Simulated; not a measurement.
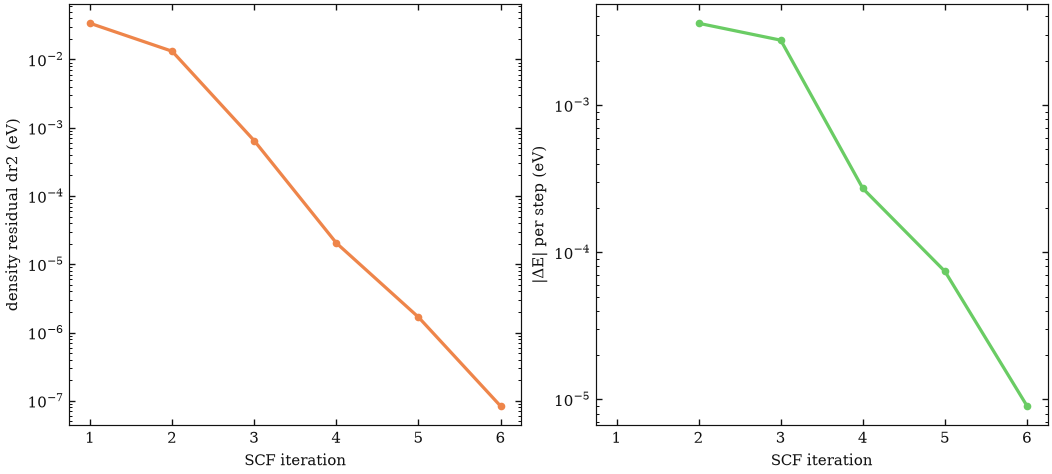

The plot shows the SCF iterations of a calculation: density residual dr2, step-to-step change of the Harris–Foulkes energy. The starting density is a sum of atomic densities corrected by a trained network.

Mo (1 atom in the cell), run with an electronic-structure code.

```
crystal:
  lattice:
    - [-2.86198305, 2.86198305, 2.86198305]
    - [2.86198305, -2.86198305, 2.86198305]
    - [2.86198305, 2.86198305, -2.86198305]
  atoms:
    - { symbol: Mo, position: [0.0, 0.0, 0.0] }
basis:
  ecutwfc: 420
kpoints:
  mp_grid: { grid: [24, 24, 24] }
hamiltonian:
  xc: pbe
scf:
  occupations: { method: gaussian, width: 0.1 }
  max_iter: 50
output:
  forces: true
  eigenvalues: true
  stress: true
```

Launched with:
```bash
dft run input.yaml --threads 1 --pin off --max-ram 2560MiB --backend cpu --events-out ev --progress --plain --runs-dir out
```

> Was self-consistency reached?

It converged, after 6 iterations. The residual falls at every step. From the first spectrum the program read the system as a metal and chose the Kerker preconditioner.

> What is the residual at the start and at the end?

It starts near 0.03 and ends near 8 × 10⁻⁸ eV.

> Is anything amiss with this input?

The input holds a fault (a lattice typed in bohr). The SCF closed all the same, which doesn't make the results meaningful for the real system.

Time and hardware: the run behind this took 37 s on one thread of Intel Xeon at 2.5 GHz (Skylake/Cascade Lake), with a peak memory of 0.66 GiB. The host was shared, and the program was a development build.
